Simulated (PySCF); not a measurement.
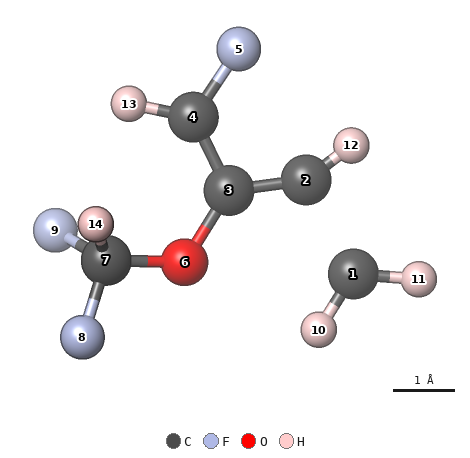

Fig. 1: The structure (ball-and-stick view, seen at a tilt; atoms are numbered from 1 in the order of the input). Sticks are drawn by distance; a stretched bond gets none, so the picture shows separate pieces. Bond lengths as drawn: C–C 1.28 to 1.34 Å, C–F 1.34 to 1.36 Å, C–H 0.93 to 1.11 Å and C–O 1.35 to 1.38 Å.

# C5H5F3O: excited-state calculation

The run: excited-state calculation of C5H5F3O. Method and program: TDDFT KT2/STO-3G, vertical, gas phase, core orbitals frozen in the response (PySCF 2.14.0).

Some settings of this run were made unusual or wrong on purpose. The geometry comes from this level: GFN2-xTB, altered.

Input:
```
{"job": {"kind": "uv", "xc": "KT2", "basis": "STO-3G", "nstates": 6, "ntriplets": 2, "tda": false, "scf": {"aux": "def2-universal-jfit", "max_cycle": 63}}, "charge": 0, "multiplicity": 1}
C     -2.123044    -1.113582    -0.224497
C     -1.463215     0.416045     0.225090
C     -0.188996     0.339997     0.204106
C      0.307005     1.539224     0.529980
F     -0.516461     2.574458     0.759329
O      0.625209    -0.747136    -0.064988
C      1.919238    -0.528780    -0.373816
F      2.410208    -1.658075    -0.895864
F      2.672066    -0.265535     0.726047
H     -1.488021    -1.947155    -0.469278
H     -3.185862    -1.273236    -0.268227
H     -2.246537     0.902889     0.371870
H      1.342999     1.813000     0.651401
H      2.087003     0.300406    -1.089570
```

The first line tells a small driver script what to run in PySCF; the rest is the geometry in Å.

Hardware: 1 CPU thread, shared host.

Launched with:
```bash
OMP_NUM_THREADS=1 python <driver script> task.json out
```

The program's output:
```
final grid: 128920 points
cycle   1  E = -568.4522760281  dE =  1.814e+00  |g| = 7.992e-01  |ddm| = 5.187e+00
cycle   2  E = -568.1011884989  dE =  3.511e-01  |g| = 1.340e+00  |ddm| = 2.769e+00
cycle   3  E = -568.3285388329  dE = -2.274e-01  |g| = 7.829e-01  |ddm| = 2.649e+00
cycle   4  E = -568.6536623061  dE = -3.251e-01  |g| = 1.303e-01  |ddm| = 1.637e+00
cycle   5  E = -568.6583320741  dE = -4.670e-03  |g| = 7.197e-02  |ddm| = 1.661e-01
cycle   6  E = -568.6583068672  dE =  2.521e-05  |g| = 6.912e-02  |ddm| = 7.585e-02
cycle   7  E = -568.6592663606  dE = -9.595e-04  |g| = 4.934e-02  |ddm| = 3.662e-02
cycle   8  E = -568.6602092808  dE = -9.429e-04  |g| = 1.199e-02  |ddm| = 7.082e-02
cycle   9  E = -568.6602500486  dE = -4.077e-05  |g| = 4.551e-03  |ddm| = 1.707e-02
cycle  10  E = -568.6602526422  dE = -2.594e-06  |g| = 3.271e-03  |ddm| = 5.649e-03
cycle  11  E = -568.6602571494  dE = -4.507e-06  |g| = 1.236e-03  |ddm| = 5.116e-03
cycle  12  E = -568.6602577037  dE = -5.543e-07  |g| = 9.297e-05  |ddm| = 1.692e-03
cycle  13  E = -568.6602577050  dE = -1.300e-09  |g| = 6.468e-05  |ddm| = 1.232e-04
cycle  14  E = -568.6602577067  dE = -1.716e-09  |g| = 1.055e-05  |ddm| = 1.220e-04
cycle  15  E = -568.6602577067  dE = -3.274e-11  |g| = 5.465e-06  |ddm| = 1.996e-05
converged SCF energy = -568.6602577067

Static polarisability (au): isotropic 43.672, principal 12.151 43.293 75.571

Singlet excitations
state   eV       nm        f      main configurations
  1   4.2128    294.3   0.13217   H->L 0.48, H-1->L 0.45
  2   4.4733    277.2   0.00387   H-2->L 0.98
  3   4.6302    267.8   0.09728   H-3->L 0.48, H-1->L 0.25, H->L 0.24
  4   4.8883    253.6   0.08485   H-3->L 0.48, H-1->L 0.21, H->L 0.18
  5   5.2658    235.5   0.00374   H-4->L 0.78, H-5->L 0.18
  6   5.3279    232.7   0.01057   H-5->L 0.78, H-4->L 0.13

Triplet excitations (Tamm-Dancoff, eV): 0.7070 3.8289
```

What the run reported:

- outcome: converged
- total energy: −568.660258 hartree
- HOMO: −1.97 eV
- LUMO: 0.06 eV
- dipole moment: 1.06 D
- mean polarisability: 43.67 a.u.
- lowest singlet excitation: 4.21 eV
- wall time: 14 s
- peak memory: 0.6 GiB

What went wrong:

Some settings of this run were drawn to be unusual or wrong. It converged; results that depend on the unusual settings are not reference values.

Hardware used: one thread of Arm Neoverse N1. The machine was shared with other jobs.
